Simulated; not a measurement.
# Sb and Li on Mg(0001), bridge start, 2x2 cell: work function, bands and core levels

Wanted: core-level shifts and unfolded surface bands for Sb and Li on Mg(0001), bridge start, 2x2 cell.

Program: an electronic-structure code. Level of theory: DFT, PBE, plane-wave PAW, default files, scalar-relativistic, in the first sound run; inputs show where later runs differ. Results are calculated unless marked as measured.

## 1. Set-up

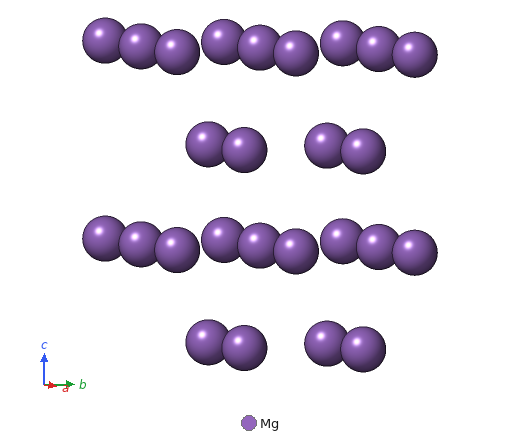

Start, viewed from the side, with the c axis up; magnesium purple. 2×2×1 cells are drawn. Some periodic images of atoms are drawn too.

The cell holds 4 atoms: 4 Mg. Its edges and angles: a = 3.190 Å, b = 3.190 Å, c = 22.785 Å, α = 90.0°, β = 90.0°, γ = 60.0°. It derives from Mg. Vacuum lies along c.

## 2. The clean face

The clean face is the reference for what the added atoms change.

Input file input.yaml:

```yaml
crystal:
  lattice:
    - [3.19, 0.0, 0.0]
    - [1.595, 2.7626210381, 0.0]
    - [0.0, 0.0, 22.785]
  atoms:
    - { symbol: Mg, position: [0.0, 0.0, 0.670836076] }
    - { symbol: Mg, position: [0.666666667, 0.666666667, 0.556945359] }
    - { symbol: Mg, position: [0.0, 0.0, 0.443054641] }
    - { symbol: Mg, position: [0.666666667, 0.666666667, 0.329163924] }
kpoints:
  mp_grid: { grid: [18, 18, 1] }
scf:
  occupations: { method: fermi_dirac, width: 0.05 }
  n_extra_bands: 12
hamiltonian:
  xc: pbe
  pseudopotentials: { kind: paw }
output:
  forces: true
  write_potential: true
  volumetric_format: []
  dos:
    projected: true
    de: 0.05
    e_range: [-30, 12]
    method: { smearing: { sigma: 0.1, scheme: gaussian } }
efield:
  axis: 3
  dipole_correction: true
relax:
  f_tol: 0.03
  max_steps: 50
  constraints: [{ sites: [2, 3] }]
```

Started as:

```bash
$ dft run input.yaml --threads 4 --pin off --max-ram 20480MiB --backend cpu --events-out ev --progress --plain --runs-dir out
```

Numbers of over 12 decimals in the logs are rounded to 6 here.

The log of the run:

```text
scf.n_extra_bands = 12 over 20 filled bands (N_el = 40.0): the run solves 32 bands
Engine: dft, aarch64-unknown-linux-gnu
Pseudopotentials: kind: paw
Pseudopotential: Mg, paw, valence charge 10, recommended cutoff 420 eV (normal), Mg.paw
Functional definition: PBE
  parameter kappa = 0.804
  parameter beta = 0.066725
  exchange = pbe_x(kappa = kappa, mu = beta*pi^2/3)
  correlation = pbe_c(beta = beta)
Crystal: 4 atoms, lattice volume = 200.799 Å³
Basis set: ecut = 420 eV, 3977 PW (Γ), exchange–correlation on 48×48×320 points (8 copies of the dense FFT grid, shifted against one another)
Bands: 32, of which v1, the nominal top of the filled ones, is band 20 counted from 1 (19 counted from 0)
Symmetry: 6 space group operations
k-points: 37 of 324 (time reversal used)
Non-local potential: Mg, projectors of the file, l = 0: 3, l = 1: 2, l = 2: 1
PAW form: soft (Blöchl's): semilocal exchange-correlation on the pseudo side does not see the compensation charge
PAW one-centre angular grid: Mg, 110 points (default); XC on 64 Gauss nodes
Initial density: superposition of atomic densities (neutral atoms: chi_scale 0, normalization atom), corrected by the library's trained network
Initial wavefunctions: pseudopotential atomic-orbital guess
Functional: x = pbe(κ = 0.804, μ = 0.219515), c = pbe(β = 0.066725)
SCF iter   1: F=—  HF=-7694.609255 eV  |F-HF|=—  |Δ(HF+E_count)|=         —  Δρ=7.13e-4  dr2=4.73e-3  ethr=1.77e-3  p=0.000 e·Å  D=2.50e-14 V/Å  ΔV_dip=-0.00 eV  dr2_dipole=4.46e-8  V_vac-E_F(+/−)=3.83/3.83 eV  ⟨swp⟩=6.4  Hψ=6165  notcnv=0  defer=62
efield: sawtooth ramp at fractional position 0.9500 (placed from the atoms, in the widest stretch of the axis that holds none; the zero of the levels goes with the place), width 0.1000; the density the first Hamiltonian is built on has a dipole p = 0.000 e·Å; the dipole correction subtracts the counter field D = 2.50e-14 V/Å, which shifts the + side's vacuum level by -0.00 eV against the − side's; the planar-averaged density in the ramp window peaks in size at 5.0e-5 e/Å³
preconditioner: auto → LDOS  [metal: Δε(μ)=0.086 eV  Ē_g=7.186 eV  σ=0.050 eV  W_gap=0.35  n_scr=14 (ndim 8)  ℏωp=7.4 eV  f_vac=0.481  D(μ)=1.95/eV (n_scr^D=8)  β→1.0]
SCF iter   2: F=—  HF=-7694.609484 eV  |F-HF|=—  |Δ(HF+E_count)|=   2.28e-4  Δρ=2.75e-4  dr2=3.71e-4  ethr=1.18e-5  p=-0.000 e·Å  D=-3.93e-6 V/Å  ΔV_dip=0.00 eV  dr2_dipole=2.84e-8  V_vac-E_F(+/−)=3.79/3.79 eV  ⟨swp⟩=2.0  Hψ=1850  notcnv=0  defer=164
SCF iter   3: F=—  HF=-7694.609467 eV  |F-HF|=—  |Δ(HF+E_count)|=   1.61e-5  Δρ=1.05e-4  dr2=5.28e-5  ethr=9.26e-7  p=0.000 e·Å  D=2.14e-7 V/Å  ΔV_dip=-0.00 eV  dr2_dipole=3.50e-9  V_vac-E_F(+/−)=3.77/3.77 eV  ⟨swp⟩=3.0  Hψ=1891  notcnv=0  defer=164
iter 4 did not close the SCF: its close was put off for the readings that it lacked (scf_convergence_deferred on its scf_iter line)
SCF iter   4: F=-7694.609465 eV  HF=-7694.609464 eV  |F-HF|=4.17e-7  |Δ(HF+E_count)|=   3.18e-6  Δρ=1.62e-5  dr2=1.03e-6  ethr=1.32e-7  p=0.000 e·Å  D=8.20e-7 V/Å  ΔV_dip=-0.00 eV  dr2_dipole=2.44e-10  V_vac-E_F(+/−)=3.76/3.76 eV  ⟨swp⟩=3.0  Hψ=1864  notcnv=0  defer=164
iter 5 did not close the SCF: its close was put off for the readings that it lacked (scf_convergence_deferred on its scf_iter line)
SCF iter   5: F=-7694.609465 eV  HF=-7694.609465 eV  |F-HF|=2.46e-8  |Δ(HF+E_count)|=   7.01e-7  Δρ=4.33e-6  dr2=6.75e-8  ethr=2.57e-9  p=0.000 e·Å  D=1.85e-7 V/Å  ΔV_dip=-0.00 eV  dr2_dipole=3.11e-12  V_vac-E_F(+/−)=3.76/3.76 eV  ⟨swp⟩=2.1  Hψ=1616  notcnv=0  defer=164
SCF iter   6: F=-7694.609465 eV  HF=-7694.609465 eV  |F-HF|=2.17e-9  |Δ(HF+E_count)|=  2.27e-10  Δρ=1.92e-6  dr2=4.50e-9  ethr=1.69e-10  p=-0.000 e·Å  D=-2.50e-9 V/Å  ΔV_dip=0.00 eV  dr2_dipole=1.65e-12  V_vac-E_F(+/−)=3.76/3.76 eV  ⟨swp⟩=11.4  Hψ=7279  notcnv=0
SCF 1 converged in 6 iterations: F = -7694.609465 eV  dr2 = 4.50e-9
  greatest PAW one-centre occupation: 1.000 electrons in one spin orbital (limit 2), on the Mg atom at site 1 (counted from 0), in its partial waves of l = 0
relax step   1: F+E_penalty+E_count = -7694.60946500 eV  Δ(F+E_penalty+E_count) = +0.000e0 eV  max|allowed force component| = 4.974e-2 eV/Å  Δτ_max = 0.0000 Å  (6 SCF iters, dr2 threshold 2.25e-5 eV, accepted)
Initial density: handed on by an earlier stage of this run
Initial wavefunctions: those handed on with the density
iter 1 solved again at ethr=6.86e-6 eV; its pass at ethr=3.10e-3 eV (dr2=2.74e-3 eV) is discarded
SCF iter   1: F=—  HF=-7694.610400 eV  |F-HF|=—  |Δ(HF+E_count)|=         —  Δρ=2.56e-4  dr2=9.58e-4  ethr=6.86e-6  p=0.000 e·Å  D=2.43e-7 V/Å  ΔV_dip=-0.00 eV  dr2_dipole=1.75e-5  V_vac-E_F(+/−)=3.76/3.76 eV  ⟨swp⟩=2.4  Hψ=3967  notcnv=0  defer=173
efield: sawtooth ramp at fractional position 0.9500 (handed on by an earlier solve), width 0.1000; the density the first Hamiltonian is built on has a dipole p = 0.000 e·Å; the dipole correction subtracts the counter field D = 2.43e-7 V/Å, which shifts the + side's vacuum level by -0.00 eV against the − side's; the planar-averaged density in the ramp window peaks in size at 6.9e-6 e/Å³
preconditioner: auto → LDOS  [metal: Δε(μ)=0.022 eV  Ē_g=7.142 eV  σ=0.050 eV  W_gap=0.11  n_scr=14 (ndim 8)  ℏωp=7.4 eV  f_vac=0.478  D(μ)=2.05/eV (n_scr^D=8)  β→1.0]
SCF iter   2: F=—  HF=-7694.610330 eV  |F-HF|=—  |Δ(HF+E_count)|=   7.03e-5  Δρ=9.33e-5  dr2=1.14e-4  ethr=2.39e-6  p=-0.000 e·Å  D=-1.39e-4 V/Å  ΔV_dip=0.00 eV  dr2_dipole=2.04e-5  V_vac-E_F(+/−)=3.76/3.76 eV  ⟨swp⟩=1.8  Hψ=1146  notcnv=0  defer=173
SCF iter   3: F=—  HF=-7694.610330 eV  |F-HF|=—  |Δ(HF+E_count)|=   4.00e-7  Δρ=2.59e-5  dr2=5.72e-6  ethr=2.86e-7  p=0.000 e·Å  D=5.43e-5 V/Å  ΔV_dip=-0.00 eV  dr2_dipole=2.22e-8  V_vac-E_F(+/−)=3.76/3.76 eV  ⟨swp⟩=2.0  Hψ=1203  notcnv=0  defer=173
SCF iter   4: F=—  HF=-7694.610326 eV  |F-HF|=—  |Δ(HF+E_count)|=   4.30e-6  Δρ=5.63e-6  dr2=2.48e-7  ethr=1.43e-8  p=0.000 e·Å  D=1.01e-4 V/Å  ΔV_dip=-0.00 eV  dr2_dipole=2.29e-9  V_vac-E_F(+/−)=3.76/3.76 eV  ⟨swp⟩=2.0  Hψ=1154  notcnv=0  defer=173
SCF iter   5: F=-7694.610326 eV  HF=-7694.610326 eV  |F-HF|=3.79e-9  |Δ(HF+E_count)|=   4.16e-8  Δρ=1.44e-6  dr2=7.44e-9  ethr=2.50e-10  p=0.000 e·Å  D=1.30e-4 V/Å  ΔV_dip=-0.00 eV  dr2_dipole=9.50e-10  V_vac-E_F(+/−)=3.76/3.76 eV  ⟨swp⟩=13.9  Hψ=7284  notcnv=0
SCF 2 converged in 5 iterations: F = -7694.610326 eV  dr2 = 7.44e-9
  greatest PAW one-centre occupation: 1.000 electrons in one spin orbital (limit 2), on the Mg atom at site 2 (counted from 0), in its partial waves of l = 0
relax step   2: F+E_penalty+E_count = -7694.61032568 eV  Δ(F+E_penalty+E_count) = -8.607e-4 eV  max|allowed force component| = 1.373e-2 eV/Å  Δτ_max = 0.0300 Å  (5 SCF iters, accepted)
NSCF: frozen V_eff on 37 k-points
the band table was solved once a step of the walk had ended and its energy, with any forces and stress, was formed, with the checks that follow a solve (6764 applications of the Hamiltonian). They found nothing against the state; the energy, forces and stress were not computed again (output.eigenvalues in the input reference)
WARN: The output density's exchange-correlation potential varies sharply where the density is thin. Do not read a vacuum level from v_tot or v_xc, or from such a field of the output density. On a cell that repeats whose density bears no net charge and no dipole along the vacuum's axis use v_es (v_loc + v_h of the components); under efield.dipole_correction with no amplitude use v_es + v_field, which holds any externa [...]
SCF converged after 5 iterations
Free energy (F): -7694.610326 eV
Harris-Foulkes:  -7694.610326 eV  (|F-HF|=3.79e-9)
Internal energy: -7694.593863 eV  (E = F + TS)
E sigma→0 (E₀):  -7694.602094 eV
Entropy (-TS):   -0.016463 eV (-4.116 meV/atom)
Fermi energy:    0.592899 eV
Dipole field:    D = 0.000171 V/Å  (p = 0.000190 e·Å, saw-weighted, corrected)
Work function:   Φ+ = 3.7569 eV   Φ− = 3.7608 eV
Levels:          The Fermi level and band energies are counted from a zero that moves with the ramp; work functions are not
--- Per-component energies (eV) ---
  E_band       = -1631.482531
  E_kinetic    = 297.877345
  E_local      = -25631.497568  (includes V_loc(G=0)·N_el)
  E_nonlocal   = 383.031333
  E_hartree    = 11788.987729
  E_xc         = -112.358809
  E_vxc        = -144.879235  (∫ρ·V_xc dr)
  E_paw        = -1170.506755  (= ΣΔE_a)
  E_vpaw       = -113.982694  (= ΣTr[D̂ρ^β])
  E_aug_tail   = -0.000014  (compensation charges beyond the density's cutoff)
  E_efield     = 0.000000  (sawtooth field / dipole correction)
  E_vefield    = -0.000057  (∫n·V_field dr)
  E_ewald      = 6749.872876
  E_smearing   = -0.016463  (= −TS)
  E_closure    = 0.000000  (closes the sum)
  Σ components = -7694.610326   (vs F -7694.610326, Δ=0.00e0)
--- Forces (eV/Å), atoms counted from 1 ---
  atom   1  Mg     0.00000000    -0.00000000     0.01373062
  atom   2  Mg    -0.00000000     0.00000000    -0.01101544
  atom   3  Mg     0.00000000    -0.00000000     0.04485275
  atom   4  Mg    -0.00000000     0.00000000    -0.04757133
  max |Σ_I F_I| component: 3.40e-6 eV/Å
--- Band table (eV; the first three rows and the last of 37) ---
  k-point 0: bands = [... 16 lower, -6.0067, -5.2160, -3.9274, -2.1723, -0.4125, 1.7848, 3.3578, 4.3668, ... 8 higher]
  k-point 1: bands = [... 16 lower, -5.9456, -5.1553, -3.8673, -2.1125, -0.3558, 1.8422, 3.4164, 4.4257, ... 8 higher]
  k-point 2: bands = [... 16 lower, -5.7626, -4.9735, -3.6872, -1.9334, -0.1855, 2.0136, 3.5914, 4.6018, ... 8 higher]
  k-point 36: bands = [... 16 lower, 0.2973, 0.3234, 0.3321, 1.0002, 1.0056, 1.0143, 2.1722, 2.8225, ... 8 higher]
--- Relaxed structure (2 steps of the walk, 2 accepted, 0 SCFs on fresh bases) ---
  F+E_penalty+E_count = -7694.61032568 eV   max|allowed force component| = 1.373e-2 eV/Å
  atoms:
    - { symbol: Mg, position: [0, 0, 0.672154] }
    - { symbol: Mg, position: [0.666667, 0.666667, 0.557087] }
    - { symbol: Mg, position: [0.0, 0.0, 0.443054641] }
    - { symbol: Mg, position: [0.666667, 0.666667, 0.329163924] }
```

Elapsed: 7.7 s, on 4 threads of Arm Neoverse V1, shared host; peak memory 0.58 GiB.

Step by step:

```csv
step,energy less that of the first step (eV),largest force component (eV/Å)
1,0.0000,0.0497
2,-0.0009,0.0137
```

Forces are held to the 6 operations that the run works with; a distortion that breaks them can't arise in this run.

The atoms that moved most (Å):

| atom | dx | dy | dz | length |
| --- | --- | --- | --- | --- |
| Mg1 | 0.000 | 0.000 | 0.030 | 0.030 |

This step gave:

| Property | Result |
| --- | --- |
| free energy | -7694.6103 eV |
| energy at zero smearing | -7694.6021 eV |
| smearing term TS | 0.01646 eV |
| Fermi energy | 0.5929 eV |
| symmetry operations | 6 |
| zero of energy | Fermi level |
| share of occupied states in no projected shell | 0.2668 of the occupied states in the window |
| DOS at the Fermi level | 2.031 states/eV/cell |
| work function, upper face | 3.757 eV |
| work function, lower face | 3.760 eV |

The DOS has structure finer than the step of the table below, so its rows give means over 1 eV, whole bins alone (the curve runs from -8.32 to 6.17 eV). Peaks (eV: height): total 2.3: 3.33, 2.7: 3.45, 3.4: 3.25, 4.2: 5.11, 4.5: 4.22, 4.8: 3.36, 5.4: 4.76; Mg 3s -4.3: 1.24, -3.6: 1.46, -2.8: 1.64, -2.0: 1.58, -1.6: 1.38, -1.2: 1.35, 0.9: 0.983; Mg 3p* 2.7: 3.15, 3.4: 2.97, 4.2: 4.78, 4.5: 4.08, 4.8: 3.26, 5.4: 4.57, 6.0: 4.23.

* holds the states left over by the projection beside any projected weight of its own. The DOS by E, zero at the Fermi level; means over each step; values in states/eV/cell:

```
E (eV)   total   Mg 3s   Mg 3p*
    -7  0.0391  0.0389   1.5e-4
    -6   0.472   0.468  0.00373
    -5   0.767   0.753   0.0142
    -4    1.15    1.09   0.0551
    -3    1.22    1.09    0.124
    -2    1.55    1.23    0.317
    -1    1.82   0.902    0.921
     0    1.81   0.533     1.28
     1    2.06   0.587     1.48
     2    2.38   0.378     2.00
     3    2.56   0.230     2.33
     4    3.32   0.212     3.10
     5    3.25   0.107     3.14
```

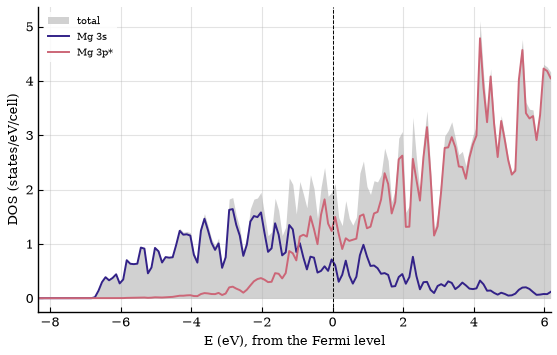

DOS against E.

The planar mean, electrostatic potential oscillates, so the rows of the table below give means over windows of 2 Å about each position, cut where the curve ends. Its maxima inside the range that stand out by 2 % of the span (Å: eV): 8.8: 0.937, 11.4: 0.989, 14.0: 1.01. Its minima: 7.5: -11.8, 10.1: -11.8, 12.7: -11.8, 15.4: -11.8.

From the Fermi level. Table of planar mean, electrostatic potential by z; means over each step:

| z (Å) | planar mean, electrostatic potential (eV) |
| --- | --- |
| 0 | 3.76 |
| 2 | 3.76 |
| 4 | 3.73 |
| 6 | 1.49 |
| 8 | -4.91 |
| 10 | -5.51 |
| 12 | -4.18 |
| 14 | -2.04 |
| 16 | -3.85 |
| 18 | 3.56 |
| 20 | 3.76 |
| 22 | 3.76 |

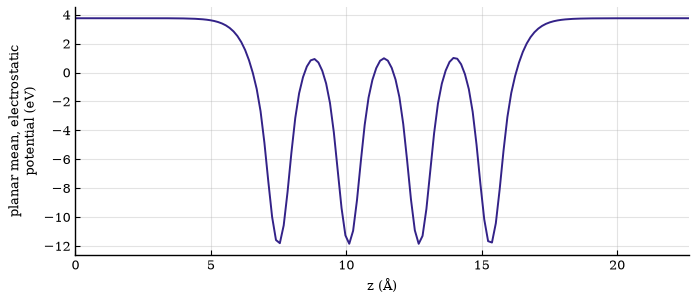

Planar mean, electrostatic potential, plotted against z.

The spectra weight each projected shell by its atomic cross section (Dirac–Hartree–Slater) and angular factor, for unpolarised light with the analyser at 54.7° from the beam. Broadening, on top of any smearing of the DOS itself: a Gaussian of 0.45 eV and a Lorentzian of 0.1 eV plus 0.08 times the binding energy (full widths), Fermi edge at 300 K. Each atom is damped by exp[−depth/(λ cos θ)], θ = 45° from the normal, λ from the universal curve. Curves are cut 10 eV under the photon energy, above any shell that the free atom's threshold puts out of reach, or at the lower edge of the window: 8.3 eV at 21.2 eV, 8.3 eV at 60 eV, 8.3 eV at 250 eV, 8.3 eV at 1486.7 eV and 8.3 eV at 5950 eV. Dipole terms alone, which is rough above 3 keV; no background, satellites or final-state effects.

How the area divides among the shells (%):

```
 shell  21.2 eV  60 eV  250 eV  1486.7 eV  5950 eV
 Mg 3s     89.7   81.9    89.2       97.5     99.3
Mg 3p*     10.3   18.1    10.8        2.5      0.7
```

At the Fermi level the DOS is 2.03 states/eV a cell.

[end of part 1 of 6]

[Logs are printed without paths, hosts, clocks, repeated set-up lines and the standing remarks that a program may print on its own settings, such as how far it seeks lower states.]

[Hosts, paths, dates, database ids (printed as entryN), source tags and the programs' standing remarks are cut or masked in the printed files.]

[Maps of the electrostatic potential energy from the program leave out the sawtooth potential of an applied field or a dipole correction, so their vacuum need not be flat; work functions include it.]
